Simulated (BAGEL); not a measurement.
# HF/cc-pVDZ (density fitting with qzvpp-jkfit) run of Si2NH6F (SMILES F[SiH2]N[SiH3])

Aim: the vertical singlet–triplet gap of Si2NH6F at HF/cc-pVDZ (density fitting with qzvpp-jkfit), from 2 runs. 

Program for the calculation: BAGEL 1.2.2.

1 further run of the same task is left out (set aside as unsound or not needed).

### Step 1. The molecule

Si2NH6F: 10 atoms, total charge 0, spin state singlet. SMILES: `F[SiH2]N[SiH3]`. Geometry: relaxed at PBE0-D4/def2-TZVP. This is one conformer, not always the lowest.

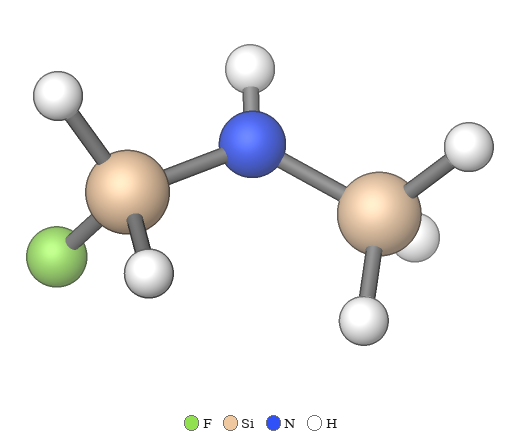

Viewed from a chosen angle; fluorine green, silicon light orange, nitrogen blue, hydrogen white.

### Step 2. A single-point energy at HF/cc-pVDZ (density fitting with qzvpp-jkfit)

File job.json:

```json
{ "bagel" : [

{
  "title" : "molecule",
  "basis" : "cc-pvdz.json",
  "df_basis" : "qzvpp-jkfit",
  "angstrom" : true,
  "geometry" : [
    { "atom" : "F", "xyz" : [      -1.561500,       0.994300,      -1.776700 ] },
    { "atom" : "Si", "xyz" : [      -0.375000,       1.301800,      -0.745900 ] },
    { "atom" : "N", "xyz" : [       0.514800,      -0.094800,      -0.335900 ] },
    { "atom" : "Si", "xyz" : [       0.194800,      -1.236100,       0.928700 ] },
    { "atom" : "H", "xyz" : [       0.517200,       2.267200,      -1.426700 ] },
    { "atom" : "H", "xyz" : [      -1.010100,       1.839400,       0.475900 ] },
    { "atom" : "H", "xyz" : [       1.264300,      -0.336200,      -0.970000 ] },
    { "atom" : "H", "xyz" : [       1.391500,      -1.422100,       1.791600 ] },
    { "atom" : "H", "xyz" : [      -0.186300,      -2.569800,       0.392000 ] },
    { "atom" : "H", "xyz" : [      -0.924400,      -0.683300,       1.730300 ] }
  ]
},

{ "title" : "hf" },

{ "title" : "print", "file" : "orbitals.molden", "orbitals" : true }

]}
```

The basis set cc-pVDZ is read from a file made from the Basis Set Exchange's data (not shown).

On the command line:

```bash
BAGEL_NUM_THREADS=1 BAGEL job.json > job.out
```

Output:

```text
* using 1 threads per process

  ===============================================================
  ===============================================================

  *** Geometry ***

  { "atom" : "F", "xyz" : [     -2.950807,      1.878955,     -3.357476 ] },
  { "atom" : "Si", "xyz" : [     -0.708647,      2.460045,     -1.409547 ] },
  { "atom" : "N", "xyz" : [      0.972831,     -0.179146,     -0.634759 ] },
  { "atom" : "Si", "xyz" : [      0.368119,     -2.335890,      1.754989 ] },
  { "atom" : "H", "xyz" : [      0.977366,      4.284387,     -2.696072 ] },
  { "atom" : "H", "xyz" : [     -1.908812,      3.475962,      0.899321 ] },
  { "atom" : "H", "xyz" : [      2.389181,     -0.635326,     -1.833034 ] },
  { "atom" : "H", "xyz" : [      2.629554,     -2.687380,      3.385633 ] },
  { "atom" : "H", "xyz" : [     -0.352056,     -4.856218,      0.740773 ] },
  { "atom" : "H", "xyz" : [     -1.746863,     -1.291250,      3.269793 ] },

  Number of auxiliary basis functions:      518

  Since a DF basis is specified, we compute 2- and 3-index integrals:
    o Being stored without compression. Storage requirement is 0.037 GB

  Number of basis functions:       94
  Number of electrons      :       50

    * METHOD: MOLECULE                             0.29

  *** RHF ***

  === Nuclear Repulsion ===
   227.5472237080

      * DIIS with orbital gradients will be used.

  === RHF iteration (cc-pvdz.json) ===
      0       -735.07485334          0.01574641           0.09
      1       -735.25587239          0.01060166           0.09
      2       -735.34778724          0.00119405           0.09
      3       -735.34935987          0.00017420           0.09
      4       -735.34938760          0.00005021           0.09
      5       -735.34938986          0.00001535           0.09
      6       -735.34939010          0.00000720           0.09
      7       -735.34939016          0.00000135           0.09
      8       -735.34939016          0.00000054           0.09
      9       -735.34939016          0.00000013           0.09
     10       -735.34939016          0.00000003           0.09
     11       -735.34939016          0.00000001           0.09
    * SCF iteration converged.

    * Permanent dipole moment:
           (   -0.741201,     0.090792,    -0.210768) a.u.

    * METHOD: HF                                   1.27

    * METHOD: PRINT                                0.02

  ===============================================================
```

It took 1.7 s on 1 thread of Arm Neoverse V1, shared host; peak memory 0.14 GiB.

### Step 3. The triplet

File calc.json:

```json
{ "bagel": [

{
  "title": "molecule",
  "basis": "cc-pvdz.json",
  "df_basis": "qzvpp-jkfit",
  "angstrom": "true",
  "geometry": [
    { "atom": "F", "xyz": [   -1.561500,    0.994300,   -1.776700 ] },
    { "atom": "Si", "xyz": [   -0.375000,    1.301800,   -0.745900 ] },
    { "atom": "N", "xyz": [    0.514800,   -0.094800,   -0.335900 ] },
    { "atom": "Si", "xyz": [    0.194800,   -1.236100,    0.928700 ] },
    { "atom": "H", "xyz": [    0.517200,    2.267200,   -1.426700 ] },
    { "atom": "H", "xyz": [   -1.010100,    1.839400,    0.475900 ] },
    { "atom": "H", "xyz": [    1.264300,   -0.336200,   -0.970000 ] },
    { "atom": "H", "xyz": [    1.391500,   -1.422100,    1.791600 ] },
    { "atom": "H", "xyz": [   -0.186300,   -2.569800,    0.392000 ] },
    { "atom": "H", "xyz": [   -0.924400,   -0.683300,    1.730300 ] }
  ]
},
{
  "title": "uhf",
  "nopen": 2
},
{
  "title": "print",
  "file": "orbitals.molden",
  "orbitals": "true"
}

]}
```

The basis set cc-pVDZ is read from a file made from the Basis Set Exchange's data (not shown).

On the command line:

```bash
BAGEL_NUM_THREADS=1 BAGEL calc.json > calc.out
```

Output:

```text
* using 1 threads per process

  ===============================================================
  ===============================================================

  *** Geometry ***

  { "atom" : "F", "xyz" : [     -2.950807,      1.878955,     -3.357476 ] },
  { "atom" : "Si", "xyz" : [     -0.708647,      2.460045,     -1.409547 ] },
  { "atom" : "N", "xyz" : [      0.972831,     -0.179146,     -0.634759 ] },
  { "atom" : "Si", "xyz" : [      0.368119,     -2.335890,      1.754989 ] },
  { "atom" : "H", "xyz" : [      0.977366,      4.284387,     -2.696072 ] },
  { "atom" : "H", "xyz" : [     -1.908812,      3.475962,      0.899321 ] },
  { "atom" : "H", "xyz" : [      2.389181,     -0.635326,     -1.833034 ] },
  { "atom" : "H", "xyz" : [      2.629554,     -2.687380,      3.385633 ] },
  { "atom" : "H", "xyz" : [     -0.352056,     -4.856218,      0.740773 ] },
  { "atom" : "H", "xyz" : [     -1.746863,     -1.291250,      3.269793 ] },

  Number of auxiliary basis functions:      518

  Since a DF basis is specified, we compute 2- and 3-index integrals:
    o Being stored without compression. Storage requirement is 0.037 GB

  Number of basis functions:       94
  Number of electrons      :       50

    * METHOD: MOLECULE                             0.30

  *** Open-shell HF ***

  === Nuclear Repulsion ===
   227.5472237080

      * DIIS with orbital gradients will be used.

  === UHF iteration (cc-pvdz.json) ===
      0       -734.70161191          0.03162773           0.19
      1       -734.87428669          0.02919267           0.19
      2       -734.95971380          0.02074297           0.19
      3       -735.07701144          0.00367035           0.19
      4       -735.08884667          0.00257803           0.19
      5       -735.09630827          0.00183975           0.19
      6       -735.10236297          0.00113581           0.19
      7       -735.10315921          0.00058411           0.19
      8       -735.10409674          0.00054775           0.19
      9       -735.10454417          0.00024418           0.19
     10       -735.10475659          0.00009952           0.19
     11       -735.10480927          0.00004405           0.19
     12       -735.10482836          0.00001973           0.19
     13       -735.10483248          0.00001033           0.19
     14       -735.10483410          0.00000555           0.19
     15       -735.10483430          0.00000374           0.19
     16       -735.10483436          0.00000207           0.19
     17       -735.10483437          0.00000132           0.19
     18       -735.10483437          0.00000064           0.19
     19       -735.10483437          0.00000030           0.19
     20       -735.10483437          0.00000019           0.19
     21       -735.10483437          0.00000012           0.19
     22       -735.10483437          0.00000008           0.19
     23       -735.10483437          0.00000006           0.19
     24       -735.10483437          0.00000004           0.19
     25       -735.10483437          0.00000003           0.19
     26       -735.10483437          0.00000002           0.18
     27       -735.10483437          0.00000001           0.19
     28       -735.10483437          0.00000001           0.19
    * SCF iteration converged.

    * S^2 (UHF) is 2.0098

    * Permanent dipole moment:
           (   -0.193095,    -0.583146,    -0.379694) a.u.

    * METHOD: UHF                                  5.70

    * METHOD: PRINT                                0.02

  ===============================================================
```

It took 6.3 s on 1 thread of Arm Neoverse V1, shared host; peak memory 0.14 GiB.

### Step 4. Summary of results

At HF/cc-pVDZ (density fitting with qzvpp-jkfit):

| quantity | value |
| --- | --- |
| singlet: total energy | -735.34939 Eh |
| singlet: dipole moment | 1.97 D |
| singlet: HOMO energy | -11.36 eV |
| singlet: LUMO energy | 3.81 eV |
| singlet: HOMO–LUMO gap | 15.16 eV |
| triplet: total energy | -735.10483 Eh |
| triplet: dipole moment | 1.84 D |
| triplet: ⟨S²⟩ | 2.010 |
| vertical energy of the triplet above the singlet | 6.655 eV |

In words: At this shape the triplet lies 6.65 eV (642 kJ/mol) above the singlet.
